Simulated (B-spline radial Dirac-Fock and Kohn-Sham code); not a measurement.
Neutral meitnerium, O7 (5f7/2) edge at 56.5 eV (a computed orbital energy). Computed with a B-spline radial code: first Born approximation, a Dirac–Hartree–Slater potential with a Latter tail, continuum alone (no white lines).

A figure with this caption is to be made: «The generalised oscillator strength of one subshell against momentum transfer, at the energies in the key.» What will it show?

At 125 eV above the edge the optical limit (small q) is 61.6 keV⁻¹; the strength is flat at small q (the dipole region) and has dropped to half near q ≈ 2.9 bohr⁻¹. At 30 eV above the edge the optical limit is 17.8 keV⁻¹.

Here it is:

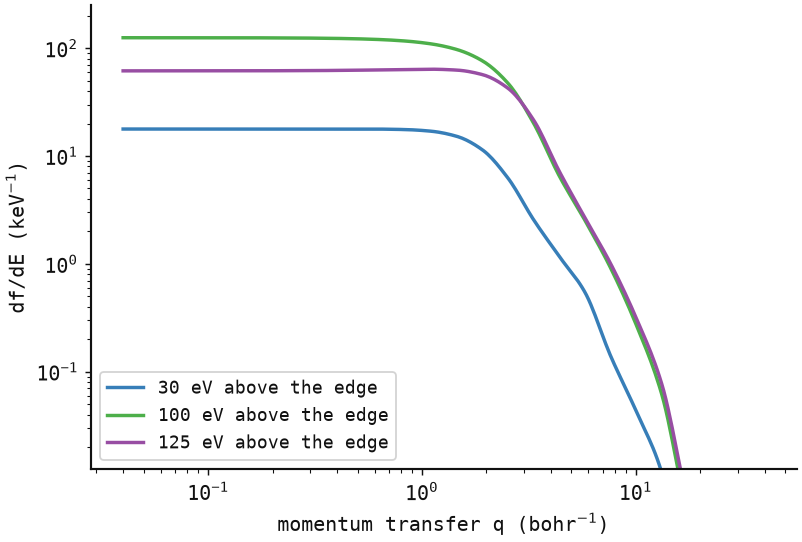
